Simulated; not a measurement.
# Os/LiF/Al, plane by plane

A film of LiF between Os and Al, with empty space beyond the electrodes. The atoms were relaxed with PBE.

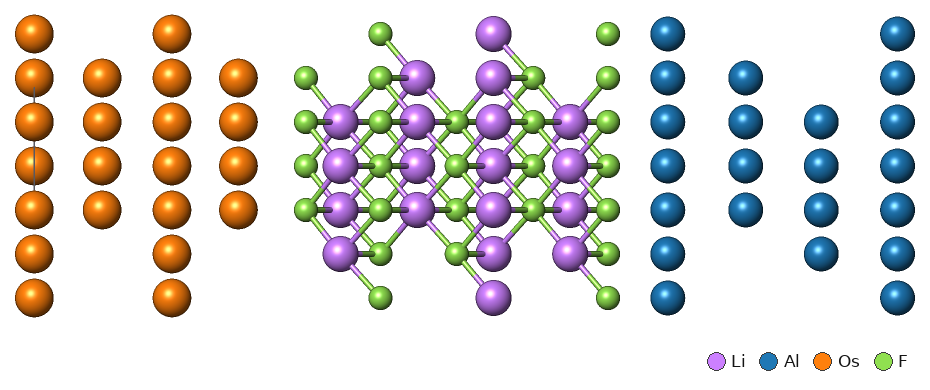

LiF has the rock-salt structure here. Left to right the picture shows four planes of Os, nine planes that each hold Li or F, and four planes of Al. From its first to its last plane the LiF film measures 9.44 Å. Next to it the electrodes' nearest planes stand 2.11 Å away on the left and 1.87 Å on the right. To share one net in the plane, the materials are stretched (+) or compressed (−) along the interface: LiF by −4.5 % and Al by −3.7 %.

| plane | atoms | distance to the next (Å) |
| --- | --- | --- |
| 1 | 1 Os | 2.12 |
| 2 | 1 Os | 2.18 |
| 3 | 1 Os | 2.08 |
| 4 | 1 Os | 2.11 |
| 5 | 1 F | 1.08 |
| 6 | 1 Li | 1.24 |
| 7 | 1 F | 1.15 |
| 8 | 1 Li | 1.24 |
| 9 | 1 F | 1.15 |
| 10 | 1 Li | 1.24 |
| 11 | 1 F | 1.16 |
| 12 | 1 Li | 1.18 |
| 13 | 1 F | 1.87 |
| 14 | 1 Al | 2.43 |
| 15 | 1 Al | 2.36 |
| 16 | 1 Al | 2.38 |
| 17 | 1 Al |  |

Run time: 39 s on 4 threads of Arm Neoverse V2, shared host (relaxation of atoms, PBE, Li4Al4Os4F5, 17 atoms, k-mesh 12×12×1, cutoff 420 eV).
